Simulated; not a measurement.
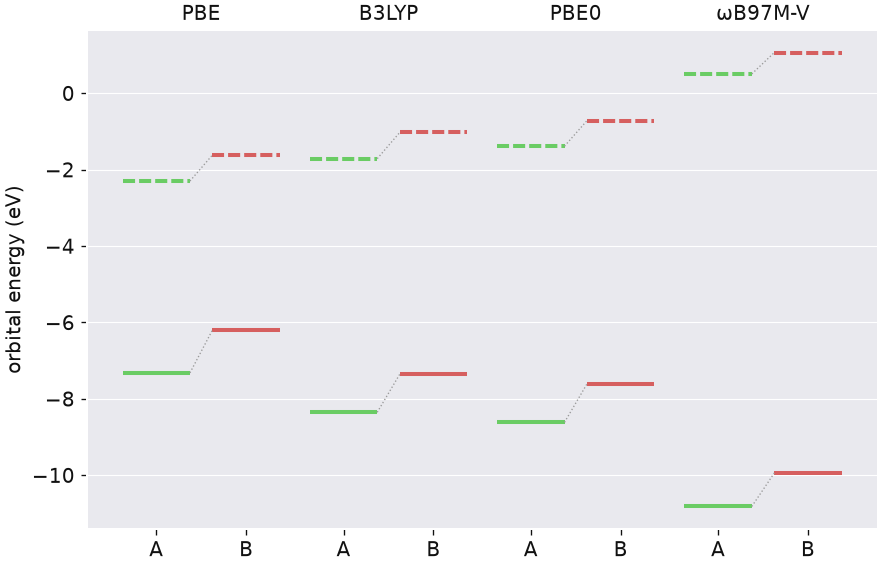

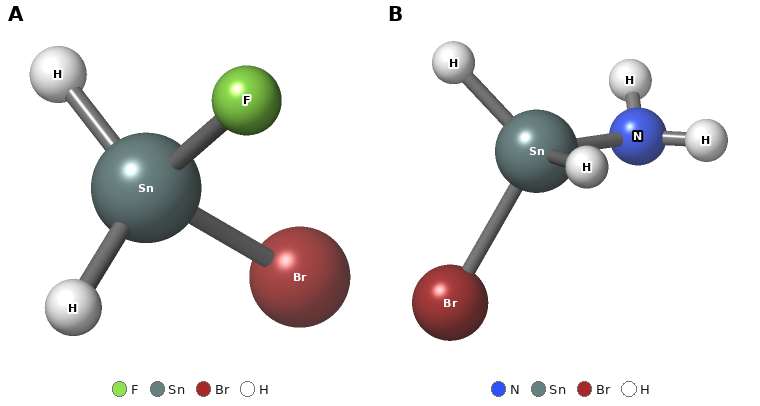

One change: A, SnH₂BrF (SMILES [F][SnH2][Br]), becomes B, SnNH₄Br (SMILES [NH2][SnH2][Br]). F on Sn is replaced by NH₂. HOMO (solid) and LUMO (dashed) computed in def2-TZVPP at PBE0-D4/def2-TZVP geometries, both minima by their frequencies, gas phase. Empty levels above zero depend strongly on the basis.

What does the change do to HOMO and LUMO?

PBE: the HOMO rises by 1.12 eV, the LUMO rises by 0.68 eV, and the separation goes from 5.02 to 4.58 eV. B3LYP: the HOMO rises by 1.00 eV, the LUMO rises by 0.69 eV, and the separation goes from 6.64 to 6.33 eV. PBE0: the HOMO rises by 1.01 eV, the LUMO rises by 0.67 eV, and the separation goes from 7.23 to 6.89 eV. ωB97M-V: the HOMO rises by 0.87 eV, the LUMO rises by 0.56 eV, and the separation goes from 11.32 to 11.01 eV.

Do the functionals agree on the effect?

They agree on the direction for both levels; the HOMO shift lies between 0.87 and 1.12 eV and the LUMO shift between 0.56 and 0.69 eV, while the separations themselves differ by up to 6.4 eV between functionals.

Caveats: core potentials past krypton; spin-orbit coupling is left out, and with Sn it can shift these values.
